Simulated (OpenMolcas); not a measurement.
# SSB-D (no dispersion term)/def2-TZVPD (RICD fitting, fitting threshold 1e-05) run of SiO2 (silicon dioxide molecule)

What is the vertical electron affinity of SiO2 (silicon dioxide molecule) at SSB-D (no dispersion term)/def2-TZVPD (RICD fitting, fitting threshold 1e-05)? 

The calculation is run with OpenMolcas 26.06.

**1. The structure to begin with**

SiO2: 3 atoms, total charge 0, spin state singlet. SMILES: `O=[Si]=O`. The coordinates come from a GFN2-xTB relaxation.

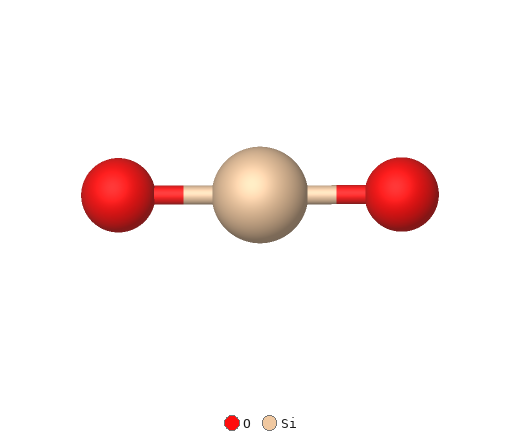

Viewed from a chosen angle; oxygen red, silicon light orange.

**2. A single-point energy at SSB-D (no dispersion term)/def2-TZVPD (RICD fitting, fitting threshold 1e-05)**

File job.inp:

```
>>> EXPORT MOLCAS_PRINT=2

&GATEWAY
  BasLib = $CurrDir
  Coord
  3
  bohr
  O      1.30623539     2.30034471     0.97082790
  Si    -0.00137950     0.00083148    -0.00030236
  O     -1.30487479    -2.30119509    -0.97052554
  Basis = def2-TZVPD
  Group = NoSym
  RICD
  CDThreshold = 1e-05

&SEWARD

&SCF
  KSDFT = SSBD
  PrOrbitals = 0
```

The basis set def2-TZVPD is read from a file made from the Basis Set Exchange's data (not shown).

Started as:

```
$ export MOLCAS_MEM=1860
$ pymolcas job.inp > job.log
```

What it wrote:

```text
--- Start Module: gateway ---
[...]
--- Stop Module: gateway /rc=_RC_ALL_IS_WELL_ ---
--- Start Module: seward ---
[...]
      Basis functions          123
--- Stop Module: seward /rc=_RC_ALL_IS_WELL_ ---
[...]
--- Start Module: scf ---
[...]
 ###    WARNING:  Find_Functional: Dispersion corrections are                ###
 ###    not implemented!                                                     ###
 ###############################################################################
[...]
       Convergence after  13 Iterations
[...]
::    Total KS-DFT energy                            -442.1398412631
[...]
      Total spin, S                                     0.0000000000
[...]
      Total electronic charge=   30.000000
      Total            charge=   -0.000000
[...]
      Dipole Moment (debye):
      Origin of the operator (angstrom)=   -0.0001    0.0001   -0.0000
                   X= -5.3523E-03               Y=  3.2325E-03               Z= -1.1858E-03           Total=  6.3641E-03
      Quadrupole Moment (debye*angstrom):
[...]
--- Stop Module: scf /rc=_RC_ALL_IS_WELL_ ---
[...]
```

Run time: 8.1 s. Hardware: 1 thread of Arm Neoverse V1, shared host; peak memory 0.13 GiB.

**3. The doublet anion**

File job.inp:

```
&gateway
 baslib=$CurrDir
 coord
 3
 bohr
 O      1.30623539     2.30034471     0.97082790
 Si    -0.00137950     0.00083148    -0.00030236
 O     -1.30487479    -2.30119509    -0.97052554
 basis=def2-TZVPD
 group=NoSym
 ricd
 cdthreshold=1e-05

&seward

&scf
 uhf
 charge=-1
 spin=2
 ksdft=SSBD
 prorbitals=0
```

The basis set def2-TZVPD is read from a file made from the Basis Set Exchange's data (not shown).

Started as:

```
$ export MOLCAS_MEM=1860
$ pymolcas job.inp > job.log
```

What it wrote:

```text
--- Start Module: gateway ---
[...]
--- Stop Module: gateway /rc=_RC_ALL_IS_WELL_ ---
--- Start Module: seward ---
[...]
      Basis functions          123
--- Stop Module: seward /rc=_RC_ALL_IS_WELL_ ---
[...]
--- Start Module: scf ---
[...]
 ###    WARNING:  Find_Functional: Dispersion corrections are                ###
 ###    not implemented!                                                     ###
 ###############################################################################
[...]
       Convergence after  17 Iterations
[...]
::    Total KS-DFT energy                            -442.1940232704
[...]
      Total spin, S                                     0.5048127080
[...]
      Total electronic charge=   31.000000
      Total            charge=   -1.000000
[...]
      Dipole Moment (debye):
      Origin of the operator (angstrom)=   -0.0001    0.0001   -0.0000
                   X=  1.5382E-03               Y= -1.4132E-03               Z=  2.3396E-04           Total=  2.1019E-03
      Center of Charge (angstrom)
[...]
--- Stop Module: scf /rc=_RC_ALL_IS_WELL_ ---
[...]
```

It took 13 s on 1 thread of Arm Neoverse V1, shared host; peak memory 0.14 GiB.

**4. Outcome**

At SSB-D (no dispersion term)/def2-TZVPD (RICD fitting, fitting threshold 1e-05):

| quantity | value |
| --- | --- |
| singlet SiO2: total energy | -442.13984 Eh |
| singlet SiO2: dipole moment | 0.01 D |
| singlet SiO2: HOMO energy | -8.56 eV |
| singlet SiO2: LUMO energy | -4.33 eV |
| singlet SiO2: HOMO–LUMO gap | 4.23 eV |
| doublet anion: total energy | -442.19402 Eh |
| doublet anion: HOMO energy (highest over α and β) | 1.23 eV |
| doublet anion: LUMO energy (lowest over α and β) | 2.16 eV |
| doublet anion: ⟨S²⟩ | 0.760 |
| vertical electron affinity (to the doublet anion) | 1.474 eV |

In words: At fixed nuclei the extra electron is bound by 1.47 eV (142 kJ/mol). Mulliken charges (singlet SiO2) run from -0.36 on O1 to +0.72 on Si2; in a basis this large or diffuse they mean little. The HOMO (doublet anion) lies at positive energy, 1.23 eV; only total energies tell whether the electron is bound.
